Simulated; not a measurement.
# Geometry relaxation of C2AlF (part 2 of 2)

C2AlF; RKS PBE-D4/def2-SVP.

### Trajectory as extended XYZ, continued
```
4
Properties=species:S:1:pos:R:3:forces:R:3 step=8 energy=-11365.55896
F    -0.0931    0.0414    0.4864    0.0018   0.0292  -0.0346
Al   -0.3453   -0.2608    2.1956    0.0054  -0.0500   0.0222
C     0.0906    0.7710   -1.3820   -0.0269   0.2126  -0.0953
C     0.3478   -0.5516   -1.3001    0.0196  -0.1918   0.1077
4
Properties=species:S:1:pos:R:3:forces:R:3 step=9 energy=-11365.57479
F    -0.1008    0.1116    0.4909   -0.0047   0.0836  -0.0401
Al   -0.3358   -0.3108    2.1785    0.0125  -0.0897   0.0172
C     0.0965    0.7618   -1.4164    0.0401  -0.1205  -0.0903
C     0.3401   -0.5626   -1.2530   -0.0479   0.1266   0.1132
4
Properties=species:S:1:pos:R:3:forces:R:3 step=10 energy=-11365.61868
F    -0.1098    0.1815    0.5095    0.0016   0.0473  -0.0135
Al   -0.3242   -0.3772    2.1649    0.0301  -0.1226  -0.0526
C     0.1130    0.7415   -1.4996    0.0054   0.2191  -0.2970
C     0.3210   -0.5459   -1.1748   -0.0371  -0.1437   0.3632
4
Properties=species:S:1:pos:R:3:forces:R:3 step=11 energy=-11365.66706
F    -0.1199    0.2289    0.5196    0.0047   0.0722  -0.0487
Al   -0.3121   -0.4219    2.1459    0.0372  -0.1709  -0.0454
C     0.1252    0.7300   -1.5519    0.1085  -0.3871  -0.1791
C     0.3068   -0.5369   -1.1136   -0.1504   0.4858   0.2732
4
Properties=species:S:1:pos:R:3:forces:R:3 step=12 energy=-11365.75427
F    -0.1374    0.2919    0.5394    0.0129   0.0545  -0.0820
Al   -0.2946   -0.4819    2.1224    0.0569  -0.2121  -0.1097
C     0.1459    0.7016   -1.6223    0.1555  -0.7177  -0.0801
C     0.2861   -0.5116   -1.0396   -0.2253   0.8753   0.2719
4
Properties=species:S:1:pos:R:3:forces:R:3 step=13 energy=-11365.91831
F    -0.1623    0.3798    0.5734    0.0355   0.0288  -0.1968
Al   -0.2692   -0.5638    2.0805    0.0883  -0.2589  -0.2362
C     0.1758    0.6473   -1.7126    0.1767  -1.1692   0.2748
C     0.2557   -0.4632   -0.9413   -0.3005   1.3993   0.1582
4
Properties=species:S:1:pos:R:3:forces:R:3 step=14 energy=-11366.21546
F    -0.1949    0.5062    0.6209    0.0672   0.0422  -0.4081
Al   -0.2309   -0.6708    1.9873    0.1419  -0.3013  -0.5017
C     0.2124    0.5483   -1.7970    0.1064  -1.4937   0.9749
C     0.2135   -0.3838   -0.8113   -0.3155   1.7529  -0.0651
4
Properties=species:S:1:pos:R:3:forces:R:3 step=15 energy=-11366.63984
F    -0.2182    0.6215    0.6420    0.0251   0.3672  -0.4999
Al   -0.1870   -0.7714    1.8432    0.2060  -0.4074  -0.7728
C     0.2409    0.4296   -1.8308   -0.0850  -1.8526   2.4086
C     0.1644   -0.2797   -0.6544   -0.1461   1.8929  -1.1359
4
Properties=species:S:1:pos:R:3:forces:R:3 step=16 energy=-11367.14196
F    -0.2353    0.7268    0.6417   -0.0590   0.5930  -0.2408
Al   -0.1433   -0.8466    1.6683    0.2156  -0.4186  -0.8235
C     0.2497    0.3266   -1.7782   -0.1339  -1.3443   2.1530
C     0.1289   -0.2067   -0.5318   -0.0227   1.1699  -1.0887
4
Properties=species:S:1:pos:R:3:forces:R:3 step=17 energy=-11367.53056
F    -0.2537    0.8341    0.6467   -0.0365   0.2478  -0.0293
Al   -0.1010   -0.9100    1.4888    0.1116  -0.3641  -0.2859
C     0.2518    0.2319   -1.6970    0.0273  -0.6419   0.4859
C     0.1028   -0.1559   -0.4385   -0.1023   0.7583  -0.1707
4
Properties=species:S:1:pos:R:3:forces:R:3 step=18 energy=-11367.80384
F    -0.2850    0.9536    0.7135    0.1436  -0.3096  -0.5378
Al   -0.0561   -1.0167    1.3373    0.0416  -0.4416   0.1958
C     0.2806    0.0420   -1.6718   -0.0413  -0.3115   0.5394
C     0.0605    0.0211   -0.3790   -0.1440   1.0627  -0.1974
4
Properties=species:S:1:pos:R:3:forces:R:3 step=19 energy=-11367.88406
F    -0.2897    1.0155    0.6808   -0.4890   1.6650   1.1965
Al   -0.0254   -1.1418    1.2847    0.1412  -0.3418  -0.4870
C     0.2951   -0.0839   -1.6299   -0.6848   0.4244   3.5134
C     0.0200    0.2101   -0.3356    1.0325  -1.7476  -4.2229
4
Properties=species:S:1:pos:R:3:forces:R:3 step=20 energy=-11368.10140
F    -0.3205    1.1775    0.6946    0.1927  -0.3666  -0.7560
Al    0.0142   -1.2453    1.1559    0.1046  -0.1230  -0.4866
C     0.3005   -0.2016   -1.5492   -0.8799   1.0601   4.0714
C     0.0058    0.2694   -0.3014    0.5826  -0.5704  -2.8288
4
Properties=species:S:1:pos:R:3:forces:R:3 step=21 energy=-11368.51445
F    -0.3321    1.3042    0.6505    0.2054  -0.5985  -0.7057
Al    0.0597   -1.3322    0.9816    0.1522  -0.5342  -0.3478
C     0.2924   -0.3034   -1.3865   -0.8160   1.0255   3.5505
C    -0.0200    0.3314   -0.2456    0.4584   0.1072  -2.4970
4
Properties=species:S:1:pos:R:3:forces:R:3 step=22 energy=-11369.09127
F    -0.3401    1.4002    0.5826   -0.0578   0.2879   0.0733
Al    0.1014   -1.4499    0.8544    0.1839  -0.2009  -0.8738
C     0.2712   -0.3776   -1.2083   -0.4784   0.3264   2.5038
C    -0.0325    0.4273   -0.2288    0.3523  -0.4134  -1.7032
4
Properties=species:S:1:pos:R:3:forces:R:3 step=23 energy=-11369.50794
F    -0.3475    1.4754    0.5457   -0.0481   0.3095   0.0369
Al    0.1357   -1.4928    0.6971    0.1446  -0.9224   0.0699
C     0.2541   -0.4606   -1.0308   -0.2574   0.5638   1.0279
C    -0.0423    0.4780   -0.2120    0.1608   0.0491  -1.1346
4
Properties=species:S:1:pos:R:3:forces:R:3 step=24 energy=-11369.71889
F    -0.3567    1.5896    0.4944    0.0405   0.0097  -0.2470
Al    0.1752   -1.6799    0.6536    0.0738  -0.2688  -0.1619
C     0.2390   -0.4667   -0.9274   -0.3112   0.8801   0.9350
C    -0.0575    0.5570   -0.2206    0.1969  -0.6210  -0.5261
4
Properties=species:S:1:pos:R:3:forces:R:3 step=25 energy=-11369.83692
F    -0.3622    1.7063    0.4138    0.0512  -0.0358  -0.2947
Al    0.2165   -1.8659    0.5979    0.0406  -0.0285  -0.2082
C     0.2161   -0.4611   -0.7958   -0.0740   0.1136   0.2861
C    -0.0704    0.6207   -0.2160   -0.0178  -0.0492   0.2168
4
Properties=species:S:1:pos:R:3:forces:R:3 step=26 energy=-11369.80895 accepted=F
F    -0.3684    1.8308    0.3303   -0.0237   0.1991  -0.1134
Al    0.2607   -2.0341    0.5090    0.0330  -0.2934   0.0968
C     0.1985   -0.4861   -0.6643   -0.8505   3.5996   1.2491
C    -0.0907    0.6894   -0.1750    0.8412  -3.5053  -1.2325
4
Properties=species:S:1:pos:R:3:forces:R:3 step=27 energy=-11369.88041
F    -0.3633    1.7640    0.3626    0.0074   0.0910  -0.1610
Al    0.2374   -1.9467    0.5569    0.0361  -0.1132  -0.0981
C     0.2040   -0.4605   -0.7265   -0.0734   0.2038   0.1962
C    -0.0780    0.6431   -0.1930    0.0299  -0.1816   0.0629
4
Properties=species:S:1:pos:R:3:forces:R:3 step=28 energy=-11369.91761
F    -0.3646    1.8241    0.3092    0.0263  -0.0208  -0.1504
Al    0.2587   -2.0348    0.5207    0.0292  -0.0047  -0.1658
C     0.1914   -0.4551   -0.6598   -0.0410  -0.0241   0.2453
C    -0.0854    0.6659   -0.1702   -0.0145   0.0495   0.0709
4
Properties=species:S:1:pos:R:3:forces:R:3 step=29 energy=-11369.97419
F    -0.3638    1.9085    0.2192    0.0297  -0.0770  -0.1071
Al    0.2925   -2.1597    0.4482    0.0243  -0.0221  -0.1198
C     0.1684   -0.4539   -0.5279   -0.0480   0.0369   0.2324
C    -0.0971    0.7050   -0.1394   -0.0059   0.0623  -0.0054
4
Properties=species:S:1:pos:R:3:forces:R:3 step=30 energy=-11370.01538
F    -0.3606    2.0153    0.0929    0.1379  -0.6655  -0.1434
Al    0.3384   -2.3237    0.3446   -0.0284   0.3713  -0.2047
C     0.1345   -0.4507   -0.3348   -0.1629   0.5077   0.4404
C    -0.1123    0.7591   -0.1027    0.0535  -0.2135  -0.0924
4
Properties=species:S:1:pos:R:3:forces:R:3 step=31 energy=-11370.06435
F    -0.3432    2.0309   -0.0248   -0.0417   0.2133   0.0321
Al    0.3656   -2.3611    0.2229    0.0050   0.0119  -0.0408
C     0.0996   -0.4438   -0.1382    0.0184  -0.2210   0.1151
C    -0.1220    0.7740   -0.0599    0.0183  -0.0042  -0.1064
4
Properties=species:S:1:pos:R:3:forces:R:3 step=32 energy=-11370.07539
F    -0.3338    2.0444   -0.0922    0.0081  -0.0398  -0.0080
Al    0.3823   -2.3817    0.1460    0.0013   0.0007  -0.0081
C     0.0767   -0.4436   -0.0048   -0.0051   0.0190   0.0104
C    -0.1252    0.7809   -0.0490   -0.0043   0.0202   0.0057
4
Properties=species:S:1:pos:R:3:forces:R:3 step=33 energy=-11370.07573
F    -0.3311    2.0433   -0.1070   -0.0045   0.0232   0.0030
Al    0.3849   -2.3820    0.1312    0.0004  -0.0006  -0.0016
C     0.0727   -0.4426    0.0176    0.0011  -0.0154   0.0092
C    -0.1265    0.7813   -0.0418    0.0030  -0.0071  -0.0106
```

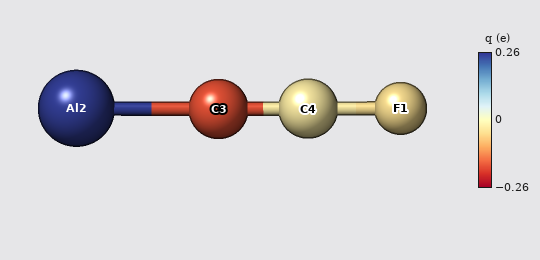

**Figure 1.** Mulliken charges, as the colour of each atom (ball-and-stick view, seen on its broad side; atoms are numbered from 1 in the order of the input). By element: F −0.05, Al +0.25 and C −0.18 to −0.03 e.

This output came from the following input.

### Input file
```yaml
crystal:
  periodic: [false, false, false]
  atoms:
    - {symbol: F, position_ang: [-0.075823, -0.040123, 0.464838]}
    - {symbol: Al, position_ang: [-0.336333, -0.178334, 2.061889]}
    - {symbol: C, position_ang: [0.072630, 0.728430, -1.231639]}
    - {symbol: C, position_ang: [0.339536, -0.509972, -1.295098]}
basis:
  gaussian: {orbitals: def2-SVP}
hamiltonian: {xc: pbe, dispersion: d4}
relax: {f_tol: 0.03, max_steps: 250}
```

Launched with:
```bash
dft run in.yaml --threads 2 --pin off --events-out ev --progress --plain --max-ram 4352MiB
```

### Summary

```csv
quantity,value
outcome,converged
total energy,−11370.0758 eV
mean-field energy,−11369.9900 eV
dispersion energy,−0.0858 eV
SCF solution under orbital rotations,stable
largest force (length of the vector) at the end,0.024 eV/Å
dipole moment,0.81 D
hardware,"2 threads of Intel Xeon @ 2.50GHz, 11 GiB of memory available, shared host"
wall time,38 s (CPU time 69 s)
peak memory,0.13 GiB
```
